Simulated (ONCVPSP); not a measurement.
**Copper: generating and testing an ONCV potential**

Task: generate the file, and judge it by its errors in other configurations, its logarithmic derivatives, its ghosts and its cutoff.

The numbers are computed with ONCVPSP 4.0.1.1 (patched build) (PBE, scalar-relativistic, spin-unpolarised reference atom).

**1. Starting point**

Typed settings, in words:

* element: copper (Cu, Z = 29)
* type: optimised norm-conserving Vanderbilt (ONCV)
* frozen core: [Ne]
* valence charge: 19
* reference configuration: 3s2 3p6 3d9 (charge +2)
* partial waves: 3s: rc 0.80 bohr, ncon 4, nbas 7, qcut 8.1 1/bohr, 2 projectors, debl 2.2 Ha; 3p: rc 1.10 bohr, ncon 4, nbas 7, qcut 12.1 1/bohr, 2 projectors, debl 2.1 Ha; 3d: rc 0.80 bohr, ncon 4, nbas 8, qcut 16.6 1/bohr, local
* local potential: the d channel
* core correction: Teter function, fcfact 5, rcfact 1.65

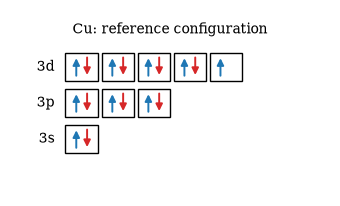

The outer shells as boxes. The arrows follow Hund's rule for the drawing; the calculation itself is spin-unpolarised.

**2. The generation run**

Cu.dat

```
# ATOM AND REFERENCE CONFIGURATION
# atsym  z   nc   nv     iexc    psfile
  Cu 29.00    3    3        4      upf
#
#   n    l    f
    1    0    2.00
    2    0    2.00
    2    1    6.00
    3    0    2.00
    3    1    6.00
    3    2    9.00
#
# PSEUDOPOTENTIAL AND OPTIMIZATION
# lmax
    2
#
#   l,   rc,      ep,       ncon, nbas, qcut
    0    0.80    0.00    4    7    8.10
    1    1.10    0.00    4    7   12.10
    2    0.80    0.00    4    8   16.60
#
# LOCAL POTENTIAL
# lloc, lpopt,  rc(5),   dvloc0
    2    5    0.80    0.00
#
# VANDERBILT-KLEINMAN-BYLANDER PROJECTORs
# l, nproj, debl
    0    2    2.20
    1    2    2.10
    2    0    0.30
#
# MODEL CORE CHARGE
# icmod, fcfact, rcfact
    3    5.00    1.65
#
# LOG DERIVATIVE ANALYSIS
# epsh1, epsh2, depsh
   -7.00    5.00    0.04
#
# OUTPUT GRID
# rlmax, drl
    6.00    0.01
#
# TEST CONFIGURATIONS
# ncnf
    4
# nvcnf
#   n    l    f
    4
    3    0    2.00
    3    1    6.00
    3    2   10.00
    4    0    1.00
#
    3
    3    0    2.00
    3    1    6.00
    3    2   10.00
#
    3
    3    0    2.00
    3    1    6.00
    3    2    8.00
#
    3
    3    0    2.00
    3    1    6.00
    3    2    7.00
#
```

Started as:

```sh
$ oncvpsp.x < Cu.dat > Cu.out
```

What the program wrote to Cu.out (without the consistency checks and plot data):

```text
ONCVPSP  (Optimized Norm-Conservinng Vanderbilt PSeudopotential)
scalar-relativistic version 4.0.1.1, modified

#   n    l    f        energy (Ha)
    1    0    2.00    -3.2621756E+02
    2    0    2.00    -3.9990945E+01
    2    1    6.00    -3.4643423E+01
    3    0    2.00    -5.1554172E+00
    3    1    6.00    -3.5874390E+00
    3    2    9.00    -1.0888125E+00

Reference configufation results
  iterations    24
  all-electron total energy (Ha)   -1.65376575D+03

Begin loop to  construct optimized pseudo wave functions
and semi-local pseudopoentials for all angular momenta

WARNING wellstate: negative energy specified for n= 4 l=  0
WARNING scattering state with energy  0.25000000
WARNING will be used for the first projector

   Wellstate for l =  0  n =  5
     eigenvalue =   0.2500
     asymptotic potential =   0.7500
     half-point radius =  3.0444

Calculating optimized projector #   1

 for l=   0

    Fraction of norm inside rc  0.680305
    Optimizing pswf for qcut=   8.08 a_B^-1,  ecut=  32.62 Ha
    Residual kinetic energy error=  5.52D-02 Ha

    Energy error per electron        Cutoff
         Ha          eV             Ha
         0.01000     0.27211      131.92
         0.00100     0.02721      184.15
         0.00010     0.00272      219.39

Calculating optimized projector #   2

 for l=   0

    Fraction of norm inside rc  0.018281
    Optimizing pswf for qcut=   8.08 a_B^-1,  ecut=  32.62 Ha
    Residual kinetic energy error=  5.06D-03 Ha

    Energy error per electron        Cutoff
         Ha          eV             Ha
         0.01000     0.27211       26.50
         0.00100     0.02721       49.39
         0.00010     0.00272      152.35
         0.00001     0.00027      199.88

WARNING wellstate: negative energy specified for n= 4 l=  1
WARNING scattering state with energy  0.25000000
WARNING will be used for the first projector

   Wellstate for l =  1  n =  5
     eigenvalue =   0.2500
     asymptotic potential =   0.7500
     half-point radius =  4.0121

Calculating optimized projector #   1

 for l=   1

    Fraction of norm inside rc  0.879061
    Optimizing pswf for qcut=  12.11 a_B^-1,  ecut=  73.29 Ha
    Residual kinetic energy error=  3.33D-07 Ha

    Energy error per electron        Cutoff
         Ha          eV             Ha
         0.01000     0.27211       36.94
         0.00100     0.02721       47.26
         0.00010     0.00272       56.18
         0.00001     0.00027       63.54

Calculating optimized projector #   2

 for l=   1

    Fraction of norm inside rc  0.023459
    Optimizing pswf for qcut=  12.11 a_B^-1,  ecut=  73.29 Ha
    Residual kinetic energy error=  5.87D-08 Ha

    Energy error per electron        Cutoff
         Ha          eV             Ha
         0.01000     0.27211       25.01
         0.00100     0.02721       36.19
         0.00010     0.00272       46.19
         0.00001     0.00027       54.79

Calculating optimized projector #   1

 for l=   2

    Fraction of norm inside rc  0.498816
    Optimizing pswf for qcut=  16.62 a_B^-1,  ecut= 138.18 Ha
    Residual kinetic energy error=  1.25D-04 Ha

    Energy error per electron        Cutoff
         Ha          eV             Ha
         0.01000     0.27211      103.10
         0.00100     0.02721      122.35
         0.00010     0.00272      142.81
         0.00001     0.00027      361.35

Construct Vanderbilt / Kleinmman-Bylander projectors

B matrix Hermiticity error, ll=   0
   1   2   -6.1409E-04

  Orthonormal projector coefficients  1.3844E+02  2.5519E+01

B matrix Hermiticity error, ll=   1
   1   2   -3.6741E-04

  Orthonormal projector coefficients  4.0030E+01  1.2645E+01

Model core correction analysis
  based on d2Exc/dn_idn_j

d2excae - all-electron derivatives

   -4.371149D-02   -4.057708D-02   -3.038287D-02
   -4.057726D-02   -3.901994D-02   -3.002906D-02
   -3.038322D-02   -3.002925D-02   -2.840040D-02

d2excps - pseudofunction derivatives with no core correction

   -4.452941D-02   -4.138515D-02   -3.334689D-02
   -4.138519D-02   -3.968869D-02   -3.317068D-02
   -3.334725D-02   -3.317081D-02   -3.048884D-02

rms 2nd derivative error    2.213433E-03

rmatch, rhocmatch    0.3437   88.2579

Teter function model core charge with specified parameters

d2excps - pseudofunction derivatives with core correction

   -3.884769D-02   -3.701880D-02   -2.977768D-02
   -3.701891D-02   -3.585637D-02   -2.974757D-02
   -2.977789D-02   -2.974769D-02   -2.731626D-02

rms 2nd derivative error    2.604580E-03

Pseudoatom total energy -196.557359

Diagnostic tests using Vanderbilt-Kleinman-Bylander pseudopotentials
  1 or more projectors used as specified by nproj input data

   l    rcore       rmatch      e in        delta e   norm test  slope test

   0   0.8037914   0.8281963  -5.1554172  -0.0001017   1.0002245   1.0002776
   0   0.8037914   0.8281963   0.2500000  -0.0000013   1.0007234   1.0007234

   1   1.1036626   1.1371722  -3.5874390   0.0000324   1.0001457   1.0001748
   1   1.1036626   1.1371722   0.2500000   0.0001515   1.0005163   1.0005163

   2   0.8037914   0.8281963  -1.0888125   0.0000209   1.0000089   0.9999913

 Testing for bound ghosts
   n   l    E NL Schr. Eq   E Basis Diag.   E Cutoff

   1   0       -5.155519       -5.154297    291.05

   2   1       -3.587407       -3.587224    183.34

 Testing for highly-localized positive-energy ghosts
       l    <radius>/rc     E Basis Diag.   E Cutoff

       0        0.205099       39.485875    291.05  WARNING - GHOST(+)

       0        0.892927      188.365044    291.05  WARNING - GHOST(+)

Test configuration 0

   n   l     f        eae           eps        diff
   1   0  2.0000 -326.21755518
   2   0  2.0000  -39.99094519
   2   1  6.0000  -34.64342349
   3   0  2.0000   -5.15541721   -5.15551888   -1.02D-04
   3   1  6.0000   -3.58743895   -3.58740652    3.24D-05
   3   2  9.0000   -1.08881248   -1.08879157    2.09D-05

    Total energies and differences
      AE_ref= -1.65376575D+03  AE_tst= -1.65376575D+03  dif=  0.00D+00
      PS_ref= -1.96557359D+02  PS_tst= -1.96557359D+02  dif=  7.39D-13
      PSP excitation error= -7.39D-13

Test configuration 1

   n   l     f        eae           eps        diff
   1   0  2.0000 -325.27451999
   2   0  2.0000  -39.04522397
   2   1  6.0000  -33.69828223
   3   0  2.0000   -4.21529237   -4.21516363    1.29D-04
   3   1  6.0000   -2.65123870   -2.65095836    2.80D-04
   3   2 10.0000   -0.18516466   -0.18504212    1.23D-04
   4   0  1.0000   -0.16941097   -0.16943547   -2.45D-05

    Total energies and differences
      AE_ref= -1.65376575D+03  AE_tst= -1.65484922D+03  dif= -1.08D+00
      PS_ref= -1.96557359D+02  PS_tst= -1.97640745D+02  dif= -1.08D+00
      PSP excitation error= -8.30D-05

Test configuration 2

   n   l     f        eae           eps        diff
   1   0  2.0000 -325.59186900
   2   0  2.0000  -39.35290449
   2   1  6.0000  -34.00678728
   3   0  2.0000   -4.53200588   -4.53153639    4.69D-04
   3   1  6.0000   -2.96913099   -2.96844823    6.83D-04
   3   2 10.0000   -0.50194273   -0.50177180    1.71D-04

    Total energies and differences
      AE_ref= -1.65376575D+03  AE_tst= -1.65454971D+03  dif= -7.84D-01
      PS_ref= -1.96557359D+02  PS_tst= -1.97341246D+02  dif= -7.84D-01
      PSP excitation error= -6.89D-05

Test configuration 3

   n   l     f        eae           eps        diff
   1   0  2.0000 -326.98917842
   2   0  2.0000  -40.78273461
   2   1  6.0000  -35.43330306
   3   0  2.0000   -5.90521701   -5.90670345   -1.49D-03
   3   1  6.0000   -4.32924979   -4.33064877   -1.40D-03
   3   2  8.0000   -1.79749025   -1.79772677   -2.37D-04

    Total energies and differences
      AE_ref= -1.65376575D+03  AE_tst= -1.65233181D+03  dif=  1.43D+00
      PS_ref= -1.96557359D+02  PS_tst= -1.95123197D+02  dif=  1.43D+00
      PSP excitation error= -2.13D-04

Test configuration 4

   n   l     f        eae           eps        diff
   1   0  2.0000 -327.88651755
   2   0  2.0000  -41.70651641
   2   1  6.0000  -36.35500101
   3   0  2.0000   -6.75427960   -6.75776165   -3.48D-03
   3   1  6.0000   -5.16839734   -5.17177836   -3.38D-03
   3   2  7.0000   -2.60688351   -2.60703503   -1.52D-04

    Total energies and differences
      AE_ref= -1.65376575D+03  AE_tst= -1.65013755D+03  dif=  3.63D+00
      PS_ref= -1.96557359D+02  PS_tst= -1.92928530D+02  dif=  3.63D+00
      PSP excitation error= -6.26D-04
```

Wall time 2.6 s (1 thread of AMD EPYC 9R45, shared host).

The projector energies used in the s channel were -5.155, 0.250 Ha; the program set a typed value aside. The projector energies used in the p channel were -3.587, 0.250 Ha; the program set a typed value aside.

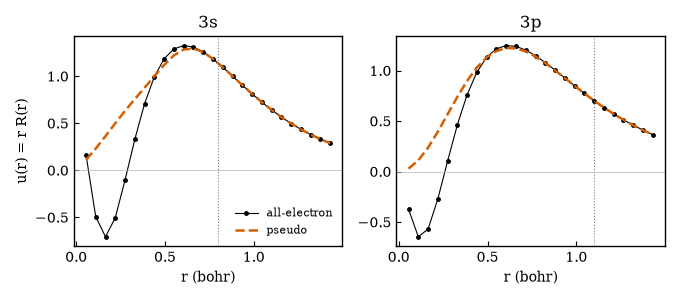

Bound waves of the atom and their pseudo partners (3s, 3p), with the matching radii dotted. The curves join 26 sampled radii, too few to resolve the innermost nodes.

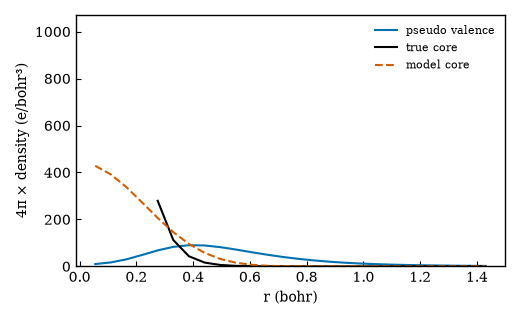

Valence density, true core and model core. The true core is left out near the nucleus, where the program caps it.

**3. Transferability, from the output's test configurations**

The tests as a table, with energies relative to 3s2 3p6 3d9.

| valence configuration | charge | ΔE all-electron (eV) | error AE − PS (meV) |
| --- | --- | --- | --- |
| 3s2 3p6 3d10 4s1 | 0 | -29.483 | -2.3 |
| 3s2 3p6 3d10 | +1 | -21.333 | -1.9 |
| 3s2 3p6 3d8 | +3 | 39.020 | -5.8 |
| 3s2 3p6 3d7 | +4 | 98.728 | -17 |

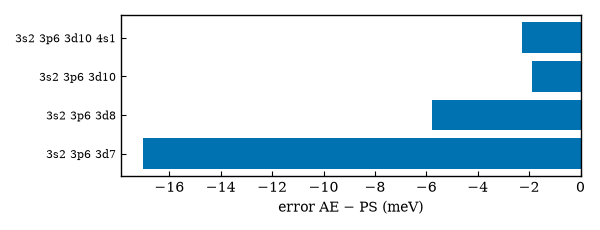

Error of the potential in each test configuration.

**4. Scattering by logarithmic derivatives**

Taken from the files of the generation run. The phase is arctan(r·R′/R) of the radial function R, unwrapped, with energies in Ha. A pole is an energy at which the radial function vanishes at the test radius. The pseudo phase is shifted by a multiple of π to meet the all-electron one at the reference energy. Levels narrower than the energy grid can be missing from the poles. The last column is the largest difference on the grid between −0.5 and +0.5 Ha.

```tsv
channel	radius (bohr)	reference (Ha)	poles AE	poles PS	window around the reference with phases within 0.05 rad (Ha)	largest difference near zero (rad)
s	0.81	-5.16	1.01	1.01	the whole range	0.000
p	1.12	-3.59	-2.27	-2.27	the whole range	0.000
d	0.81	-1.09	3.45	3.78	the whole range	0.004
```

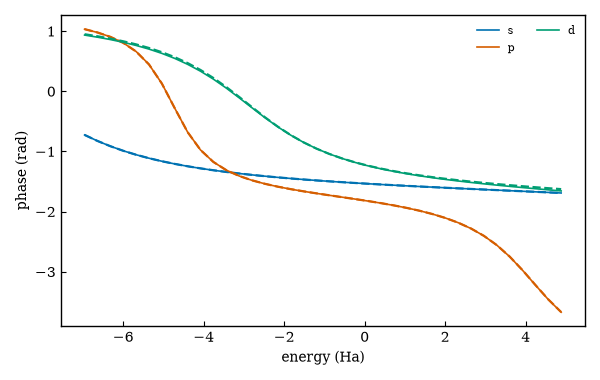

Phases by channel: all-electron solid, pseudo dashed.

**5. Convergence and ghost test**

Read off the output, the cutoffs (Ha) at which the residual kinetic energy of the hardest occupied pseudo-wave falls to 1 and 0.1 mHa per electron: 184 Ha and 219 Ha.

The program's own ghost test: no bound ghost flagged; GHOST(+) flagged for s at 1074.5 eV, s at 5125.7 eV.

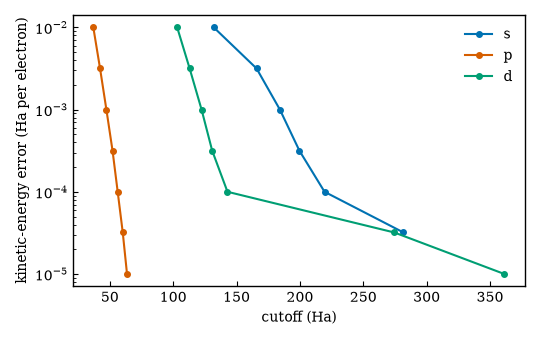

Convergence profile of the first projector's wave in each channel.

**6. Results**

| quantity | value |
| --- | --- |
| cutoffs for 1 and 0.1 mHa per electron, occupied waves | 184 Ha and 219 Ha |
| bound ghosts | none found |
| GHOST(+) flags | s at 1074 eV, s at 5126 eV |
| largest test error (AE − PS) | -17 meV, for 3s2 3p6 3d7 |
| largest phase difference near zero energy, channels read | 0.004 rad |
| rms error of d²Exc/dn², without and with the model core | 2.21 and 2.60 mHa |
| projector energies reset by the program | s: -5.155, 0.250 Ha; p: -3.587, 0.250 Ha |

The worst unpolarised test, 3s2 3p6 3d7, is off by 17 meV on 98.7 eV; by total energies transferability rates as good. It counts as very hard, with 184 Ha needed at the looser tolerance. At the looser tolerance the 3s wave is the slowest; 3d needs 122 Ha. It is free of bound ghosts as far as tested. Near zero energy the phases of the channels with partial waves agree within 0.004 rad. The program also flags highly localised states, GHOST(+) (s).
